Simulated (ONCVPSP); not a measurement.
# An ONCV potential for copper, from input to tests

Aim: build the potential from the settings below, then test how well it stands in for the atom: other configurations, scattering, ghost states and the plane-wave cutoff that it needs.

Method: ONCVPSP 4.0.1.1 (patched build), PBEsol, scalar-relativistic.

### Step 1. The atom and the settings

The settings as typed:

* element: copper (Cu, Z = 29)
* type: optimised norm-conserving Vanderbilt (ONCV)
* frozen core: [Ne]
* valence charge: 19
* reference configuration: 3s2 3p6 3d10 4s1
* partial waves: 3s+4s: rc 1.05 bohr, ncon 4, nbas 7, qcut 11.2 1/bohr, 2 projectors; 3p: rc 0.80 bohr, ncon 3, nbas 7, qcut 11.6 1/bohr, 1 projector; 3d: rc 1.05 bohr, ncon 4, nbas 9, qcut 14 1/bohr, 1 projector
* local potential: polynomial inside 0.75 bohr (lpopt 5, dvloc0 0 Ha)
* core correction: not asked for

The nodes and maxima of the atom's own shells, from an earlier all-electron run, set the scale for the radii.

All-electron outer shells of the reference configuration (PBEsol, scalar-relativistic, ld1.x):

```json
{"shell": "2p", "level (eV)": "-916.42", "outermost node (bohr)": "–", "outermost maximum (bohr)": "0.16"}
{"shell": "3s", "level (eV)": "-114.40", "outermost node (bohr)": "0.29", "outermost maximum (bohr)": "0.61"}
{"shell": "3p", "level (eV)": "-72.00", "outermost node (bohr)": "0.26", "outermost maximum (bohr)": "0.62"}
{"shell": "3d", "level (eV)": "-5.06", "outermost node (bohr)": "–", "outermost maximum (bohr)": "0.60"}
{"shell": "4s", "level (eV)": "-4.61", "outermost node (bohr)": "0.89", "outermost maximum (bohr)": "2.27"}
{"shell": "4p", "level (eV)": "-0.64", "outermost node (bohr)": "0.98", "outermost maximum (bohr)": "3.56"}
```

### Step 2. Generation

Cu.dat reads:

```
# ATOM AND REFERENCE CONFIGURATION
# atsym  z   nc   nv     iexc    psfile
  Cu 29.00    3    4  -116133      upf
#
#   n    l    f
    1    0    2.00
    2    0    2.00
    2    1    6.00
    3    0    2.00
    3    1    6.00
    3    2   10.00
    4    0    1.00
#
# PSEUDOPOTENTIAL AND OPTIMIZATION
# lmax
    2
#
#   l,   rc,      ep,       ncon, nbas, qcut
    0    1.05    0.00    4    7   11.20
    1    0.80    0.00    3    7   11.60
    2    1.05    0.00    4    9   14.00
#
# LOCAL POTENTIAL
# lloc, lpopt,  rc(5),   dvloc0
    4    5    0.75    0.00
#
# VANDERBILT-KLEINMAN-BYLANDER PROJECTORs
# l, nproj, debl
    0    2    0.80
    1    1    2.30
    2    1    3.10
#
# MODEL CORE CHARGE
# icmod, fcfact, rcfact
    0    0.00    0.00
#
# LOG DERIVATIVE ANALYSIS
# epsh1, epsh2, depsh
   -6.00    5.00    0.04
#
# OUTPUT GRID
# rlmax, drl
    6.00    0.01
#
# TEST CONFIGURATIONS
# ncnf
    4
# nvcnf
#   n    l    f
    4
    3    0    2.00
    3    1    6.00
    3    2   10.00
    4    0    0.00
#
    4
    3    0    2.00
    3    1    6.00
    3    2    9.00
    4    0    0.00
#
    4
    3    0    2.00
    3    1    6.00
    3    2    8.00
    4    0    0.00
#
    4
    3    0    2.00
    3    1    6.00
    3    2   10.00
    4    0    0.50
#
```

Run with:

```
$ oncvpsp.x < Cu.dat > Cu.out
```

The output, Cu.out (without the consistency checks and plot data):

```text
ONCVPSP  (Optimized Norm-Conservinng Vanderbilt PSeudopotential)
scalar-relativistic version 4.0.1.1, modified

#   n    l    f        energy (Ha)
    1    0    2.00    -3.2497347E+02
    2    0    2.00    -3.9007500E+01
    2    1    6.00    -3.3677990E+01
    3    0    2.00    -4.2042910E+00
    3    1    6.00    -2.6459231E+00
    3    2   10.00    -1.8594224E-01
    4    0    1.00    -1.6936025E-01

Reference configufation results
  iterations    41
  all-electron total energy (Ha)   -1.65349048D+03

Begin loop to  construct optimized pseudo wave functions
and semi-local pseudopoentials for all angular momenta

Calculating optimized projector #   1

 for l=   0

    Fraction of norm inside rc  0.891121
    Optimizing pswf for qcut=  11.19 a_B^-1,  ecut=  62.58 Ha
    Residual kinetic energy error=  1.50D-05 Ha

    Energy error per electron        Cutoff
         Ha          eV             Ha
         0.01000     0.27211       37.70
         0.00100     0.02721       48.20
         0.00010     0.00272       56.03
         0.00001     0.00027       73.43

Calculating optimized projector #   2

 for l=   0

    Fraction of norm inside rc  0.023741
    Optimizing pswf for qcut=  11.19 a_B^-1,  ecut=  62.58 Ha
    Residual kinetic energy error=  4.78D-06 Ha

    Energy error per electron        Cutoff
         Ha          eV             Ha
         0.01000     0.27211       20.14
         0.00100     0.02721       39.55
         0.00010     0.00272       51.15
         0.00001     0.00027       59.73

Calculating optimized projector #   1

 for l=   1

    Fraction of norm inside rc  0.626521
    Optimizing pswf for qcut=  11.62 a_B^-1,  ecut=  67.53 Ha
    Residual kinetic energy error=  8.65D-05 Ha

    Energy error per electron        Cutoff
         Ha          eV             Ha
         0.01000     0.27211       34.31
         0.00100     0.02721       42.47
         0.00010     0.00272       62.68
         0.00001     0.00027      270.29

Calculating optimized projector #   1

 for l=   2

    Fraction of norm inside rc  0.626926
    Optimizing pswf for qcut=  14.01 a_B^-1,  ecut=  98.20 Ha
    Residual kinetic energy error=  3.47D-05 Ha

    Energy error per electron        Cutoff
         Ha          eV             Ha
         0.01000     0.27211       69.19
         0.00100     0.02721       81.78
         0.00010     0.00272       92.12
         0.00001     0.00027      397.24

Construct Vanderbilt / Kleinmman-Bylander projectors

B matrix Hermiticity error, ll=   0
   1   2    4.3387E-04

  Orthonormal projector coefficients  2.2901E+01  3.6075E+00

Pseudoatom total energy -195.293661

Diagnostic tests using Vanderbilt-Kleinman-Bylander pseudopotentials
  1 or more projectors used as specified by nproj input data

   l    rcore       rmatch      e in        delta e   norm test  slope test

   0   1.0520890   1.0840327  -4.2042910  -0.0000001   1.0002306   1.0002311
   0   1.0520890   1.0840327  -0.1693602   0.0000080   1.0000824   1.0000691

   1   0.8037914   0.8281963  -2.6459231  -0.0000102   0.9999939   1.0000965

   2   1.0520890   1.0840327  -0.1859422  -0.0000020   1.0000014   1.0000073

 Testing for bound ghosts
   n   l    E NL Schr. Eq   E Basis Diag.   E Cutoff

   1   0       -4.204291       -4.204270    171.09
   2   0       -0.169352        0.190522    171.09

   2   1       -2.645933       -2.641319    238.50

   3   2       -0.185944       -0.166270    310.99

 Testing for highly-localized positive-energy ghosts
       l    <radius>/rc     E Basis Diag.   E Cutoff

Test configuration 0

   n   l     f        eae           eps        diff
   1   0  2.0000 -324.97347039
   2   0  2.0000  -39.00749990
   2   1  6.0000  -33.67798976
   3   0  2.0000   -4.20429104   -4.20429117   -1.29D-07
   3   1  6.0000   -2.64592314   -2.64593338   -1.02D-05
   3   2 10.0000   -0.18594224   -0.18594424   -2.00D-06
   4   0  1.0000   -0.16936025   -0.16935224    8.01D-06

    Total energies and differences
      AE_ref= -1.65349048D+03  AE_tst= -1.65349048D+03  dif=  0.00D+00
      PS_ref= -1.95293661D+02  PS_tst= -1.95293661D+02  dif= -2.84D-12
      PSP excitation error=  2.84D-12

Test configuration 1

   n   l     f        eae           eps        diff
   1   0  2.0000 -325.28907822
   2   0  2.0000  -39.31314948
   2   1  6.0000  -33.98450218
   3   0  2.0000   -4.51954537   -4.51883372    7.12D-04
   3   1  6.0000   -2.96243084   -2.96187674    5.54D-04
   3   2 10.0000   -0.50135177   -0.50133318    1.86D-05

    Total energies and differences
      AE_ref= -1.65349048D+03  AE_tst= -1.65319260D+03  dif=  2.98D-01
      PS_ref= -1.95293661D+02  PS_tst= -1.94995865D+02  dif=  2.98D-01
      PSP excitation error=  8.18D-05

Test configuration 2

   n   l     f        eae           eps        diff
   1   0  2.0000 -325.91458699
   2   0  2.0000  -39.95090070
   2   1  6.0000  -34.62084051
   3   0  2.0000   -5.14282741   -5.14337776   -5.50D-04
   3   1  6.0000   -3.58067272   -3.58123636   -5.64D-04
   3   2  9.0000   -1.08797326   -1.08832105   -3.48D-04

    Total energies and differences
      AE_ref= -1.65349048D+03  AE_tst= -1.65240935D+03  dif=  1.08D+00
      PS_ref= -1.95293661D+02  PS_tst= -1.94212399D+02  dif=  1.08D+00
      PSP excitation error= -1.29D-04

Test configuration 3

psatom: WARNING lschvkbb convergence error n,l,iter=   3   2   3
ea(ii),et,emin,emax -1.859442E-01 -2.045387E-01 -2.045387E-01 -2.045387E-01
run_config: WARNING for fully non-local PS atom, stg. 1
 WARNING no output for configuration 4

Test configuration 4

   n   l     f        eae           eps        diff
   1   0  2.0000 -325.12316888
   2   0  2.0000  -39.15283676
   2   1  6.0000  -33.82370859
   3   0  2.0000   -4.35395164   -4.35363421    3.17D-04
   3   1  6.0000   -2.79618779   -2.79594621    2.42D-04
   3   2 10.0000   -0.33606044   -0.33605366    6.79D-06
   4   0  0.5000   -0.29626268   -0.29620890    5.38D-05

    Total energies and differences
      AE_ref= -1.65349048D+03  AE_tst= -1.65337449D+03  dif=  1.16D-01
      PS_ref= -1.95293661D+02  PS_tst= -1.95177725D+02  dif=  1.16D-01
      PSP excitation error=  4.89D-05
```

Wall time 4 s (1 thread of Neoverse-N1, shared host).

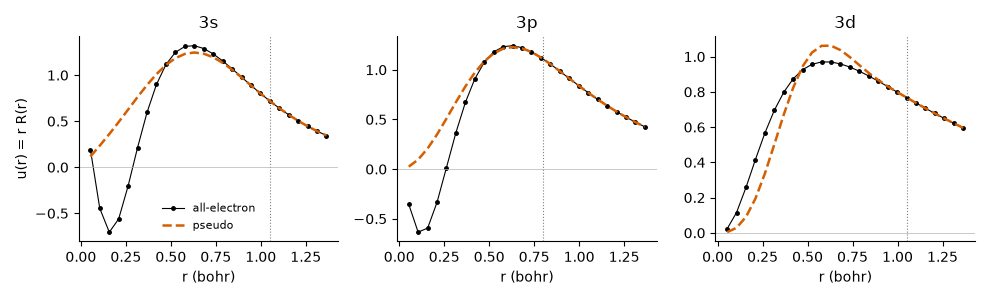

Bound waves of the atom and their pseudo partners (3s, 3p, 3d), with the matching radii dotted. The curves join 26 sampled radii, too few to resolve the innermost nodes.

### Step 3. Transferability, from the output's test configurations

1 test gave no usable energy difference (3s2 3p6 3d8 4s0).

Excitation and ionisation energies from 3s2 3p6 3d10 4s1, with the error of the potential.

```tsv
valence configuration	charge	ΔE all-electron (eV)	error AE − PS (meV)
3s2 3p6 3d10 4s0	+1	8.106	+2.2
3s2 3p6 3d9 4s0	+2	29.419	-3.5
3s2 3p6 3d10 4s0.5	+0.5	3.156	+1.3
```

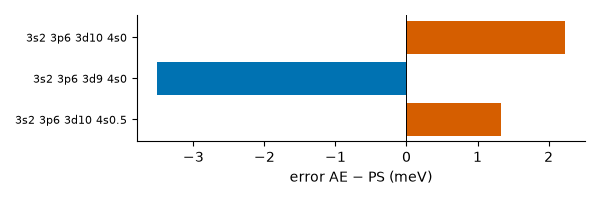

Error of the potential in each test configuration.

### Step 4. Scattering by logarithmic derivatives

Taken from the files of the generation run. The phase is arctan(r·R′/R) of the radial function R, unwrapped, with energies in Ha. A pole is an energy at which the radial function vanishes at the test radius. The pseudo phase is shifted by a multiple of π to meet the all-electron one at the reference energy. Levels narrower than the energy grid can be missing from the poles. The last column is the largest difference on the grid between −0.5 and +0.5 Ha.

| channel | radius (bohr) | reference (Ha) | poles AE | poles PS | window around the reference with phases within 0.05 rad (Ha) | largest difference near zero (rad) |
| --- | --- | --- | --- | --- | --- | --- |
| s | 1.06 | -0.17 | -2.66 | -2.66 | the whole range | 0.000 |
| p | 0.81 | -2.65 | 3.30 | 3.09 | the whole range | 0.003 |
| d | 1.06 | -0.19 | 1.59 | 1.65 | below 3.9 | 0.002 |

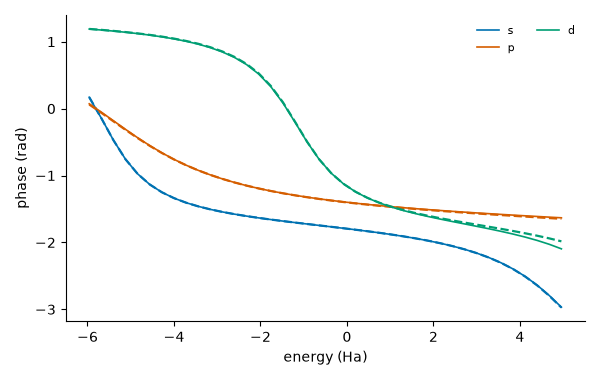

Phases by channel: all-electron solid, pseudo dashed.

### Step 5. Plane-wave cutoff and ghosts

Read off the output, the cutoffs (Ha) at which the residual kinetic energy of the hardest occupied pseudo-wave falls to 1 and 0.1 mHa per electron: 82 Ha and 92 Ha.

The program's own ghost test: no bound ghost flagged; no localised positive-energy state flagged.

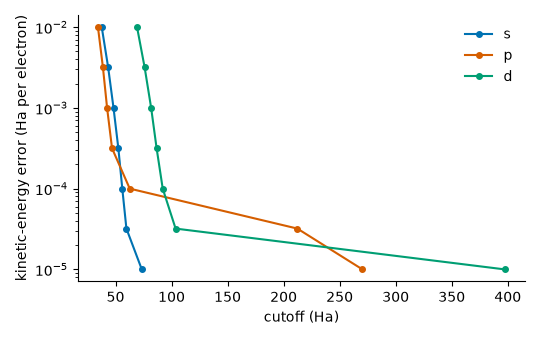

Convergence profile of the first projector's wave in each channel.

### Step 6. Summary of results

| quantity | value |
| --- | --- |
| cutoffs for 1 and 0.1 mHa per electron, occupied waves | 82 Ha and 92 Ha |
| bound ghosts | none found |
| GHOST(+) flags | none at low energy |
| largest test error (AE − PS) | -3.5 meV, for 3s2 3p6 3d9 4s0 (1 test unsolved) |
| largest phase difference near zero energy, channels read | 0.003 rad |

In words: The worst unpolarised test, 3s2 3p6 3d9 4s0, is off by 3.5 meV on 29.4 eV; by total energies transferability rates as very good where solved. Of the tests 1 gave no usable energy difference, which is a warning in itself. It counts as very hard, with 82 Ha needed at the looser tolerance. At the looser tolerance the 3d wave is the slowest; 3s needs 48 Ha. No bound ghost shows below the valence levels. Near zero energy the phases of the channels with partial waves agree within 0.003 rad.
